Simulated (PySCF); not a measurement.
# C5H9NSi (SMILES N#CC/C=C/C[SiH3]): what the fields show

Input

```
{"job": {"kind": "nmr", "xc": "PBE0", "basis": "pcSseg-1"}, "charge": 0, "multiplicity": 1}
N      4.207835    -0.927654    -0.039020
C      3.312227    -0.285914    -0.343505
C      2.163609     0.503465    -0.717568
C      0.901453    -0.268806    -0.444202
C      0.016722     0.064844     0.481969
C     -1.247528    -0.666966     0.745234
Si    -2.759054     0.338023     0.143118
H      2.245731     0.738984    -1.784005
H      2.179761     1.435253    -0.145479
H      0.758356    -1.154852    -1.048398
H      0.175678     0.951074     1.084834
H     -1.346881    -0.844303     1.817308
H     -1.227978    -1.638740     0.250745
H     -3.971705    -0.421762     0.443663
H     -2.632834     0.561579    -1.297051
H     -2.782991     1.624720     0.840946
```

Run with:

```sh
OMP_NUM_THREADS=1 python probes_run.py task.json out
```

Geometry: GFN2-xTB.

Method: PBE0/pcSseg-1, SCF density, gas phase, non-relativistic in PySCF 2.14.0.

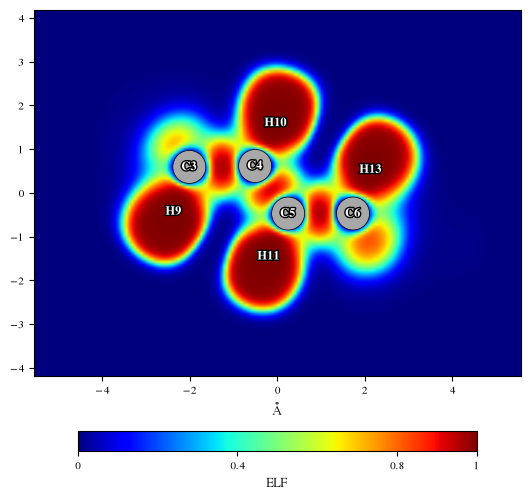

Figure 1. ELF on the plane of atoms C5, C4 and H10. Grey discs cover the atomic cores.

Q: Interpret the plot.

A:
- Atoms in the plane: C and H.
- C–C (1.32 Å): the ELF peaks at about 0.90 between the atoms; a multiple bond.
- C–H (1.08 Å): the ELF climbs to about 1 towards the hydrogen, as it does in any bond to H: a covalent bond by its length.
- C–C (1.48 Å): the ELF peaks at about 0.95 between the atoms, as expected for a shared electron pair.

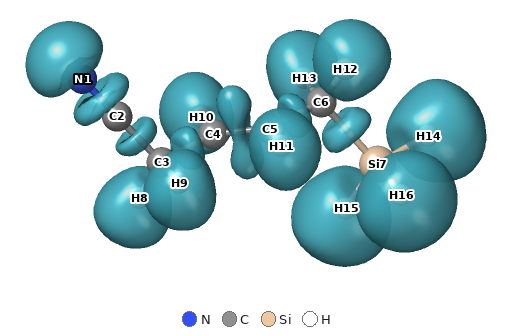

Figure 2. Isosurface of the electron localisation function at 0.8 (cyan), seen at a tilt. Core shells and regions of very low density are left out.

Q: What do the ELF domains correspond to?

A: At this value the surface marks out four regions between bonded C–C atoms (shared pairs), one region between bonded C–N atoms (shared pairs), one region between bonded C–Si atoms (shared pairs), nine regions around hydrogen nuclei and one lobe on N, pointing away from the bonds (lone pairs). Profiles from the grid: C–N (1.14 Å): the ELF peaks at about 0.85 between the atoms; a short, multiple covalent bond.

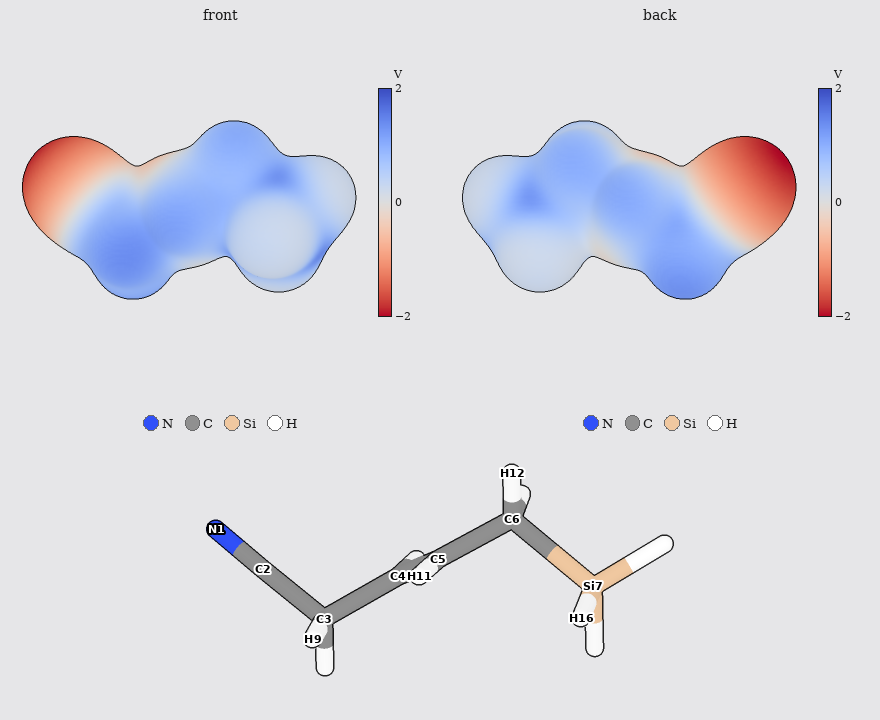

Figure 3. The electrostatic potential painted on the density surface at 0.002 e/bohr³, seen from the front and from behind; red is negative and blue positive. The bare structure is drawn below in the same view.

Q: Which sites attract a positive test charge, and which a negative one?

A: A positive charge is drawn to the negative regions and a negative charge to the positive ones. The most negative region (about −2.0 V, or −46 kcal/mol for a unit charge) lies over N1, the most positive (about +1.4 V, or +32 kcal/mol for a unit charge) over Si7, H8 and H9. N1 is a likely acceptor of a hydrogen bond.

The PBE0/pcSseg-1 NMR shielding run behind this (16 atoms in its input) needed 17 s on one thread of AMD EPYC 9B45, with a peak memory of 0.76 GiB. The host was shared with other jobs, which can slow a run.
